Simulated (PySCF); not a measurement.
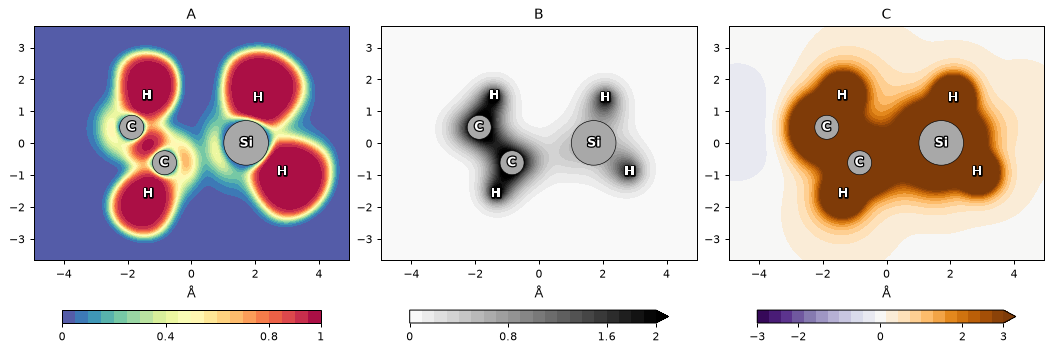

C₃H₇FSeSi (SMILES FC[C@H]1C[SiH2][Se]1): 3 fields on the plane of atoms C2, C3 and H9, with unlabelled colour scales. Grey discs cover the atomic cores.

Geometry: GFN2-xTB.

All numbers below come from CAM-B3LYP/def2-SVPD, SCF density, gas phase in PySCF.

> Which field does each panel show? The fields are: electron density, electron localisation function and electrostatic potential.

Panel A: electron localisation function. Panel B: electron density. Panel C: electrostatic potential (strongly positive close to the atoms and fading to about zero outside). From the grid: C–C (1.51 Å): the density is about 1.8 e/Å³ at the midpoint; the ELF peaks at about 0.95 between the atoms: a shared electron pair.

The TDDFT CAM-B3LYP/def2-SVPD run behind this (13 atoms in its input) took 49 s of wall time on one thread of Arm Neoverse V2, with a peak memory of 0.92 GiB. The host was shared with other jobs.
